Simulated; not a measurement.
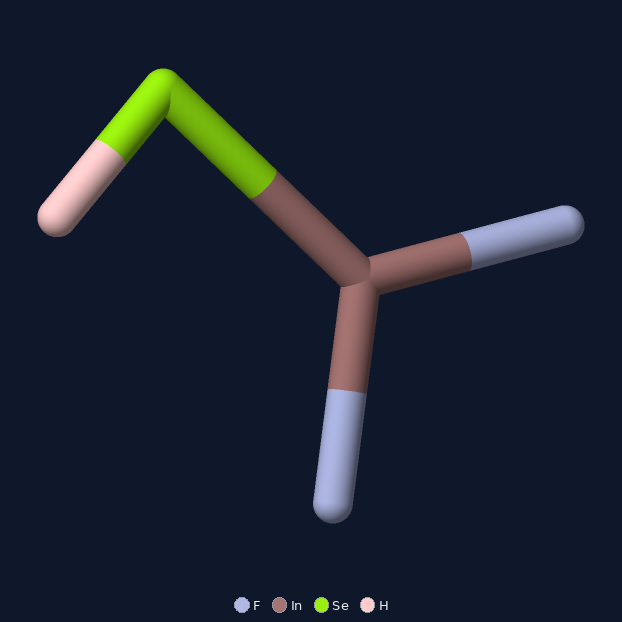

Starting geometry of the run.

Input file:

```yaml
crystal:
  periodic: [false, false, false]
  atoms:
    - {symbol: F, position_ang: [-0.410434, -1.135454, 1.702863]}
    - {symbol: In, position_ang: [0.451325, -0.435842, 0.118626]}
    - {symbol: F, position_ang: [2.122874, -1.338081, -0.234412]}
    - {symbol: Se, position_ang: [-0.475877, 1.375040, -1.263011]}
    - {symbol: H, position_ang: [-1.637987, 1.460637, -0.365467]}
basis:
  gaussian: {orbitals: def2-SVP}
hamiltonian: {xc: {name: PBE}}
md: {timestep: 0.5 fs, n_steps: 30, ensemble: nvt_langevin, temperature: 500, initial_velocities: maxwell_boltzmann, friction: 0.01, seed: 957}
```

It was started with:

```sh
dft run in.yaml --threads 2 --pin off --events-out ev --progress --plain --max-ram 32768MiB --backend cpu
```

Result (its end):

```
mean field -75948.47735023 eV, -2791.0550628940 hartree, gradient 2.1e-5 eV, S^2 0.000000; 1 other end points of the search recorded, 0 dependent functions left out
the calculation of the forces begins
reference -75948.47739751 eV, -2791.0550646315 hartree; 37, 37 occupied and 54, 54 virtual orbitals, 1016 factors
md step    30: t =    15.00 fs  T =   368.1 K  F+E_penalty+E_count = -75948.47735023 eV  E_kin = 0.237921 eV  (28 SCF iters)
Total energy: -75948.47739751 eV, -2791.0550646315 hartree
Atom 0 at    -0.394346    -1.179949     1.661679 Å, force    -0.764703    -0.600573     1.359178 eV/Å
Atom 1 at     0.476651    -0.437874     0.139295 Å, force     0.458633     0.790192    -1.399212 eV/Å
Atom 2 at     2.173682    -1.355616    -0.230182 Å, force     0.129739    -0.012712    -0.066374 eV/Å
Atom 3 at    -0.533962     1.383648    -1.298843 Å, force     0.453647    -0.158621    -0.212739 eV/Å
Atom 4 at    -1.587893     1.636109    -0.308355 Å, force    -0.277315    -0.018286     0.319147 eV/Å
Dipole moment:    -0.315672     0.459762    -0.188601 e Å
```

The run converged.

Run time: the calculation behind this (5 atoms in its input) needed 33 s of wall time on 2 threads of AMD EPYC 7R13. The host was shared with other jobs. The program was a development build.
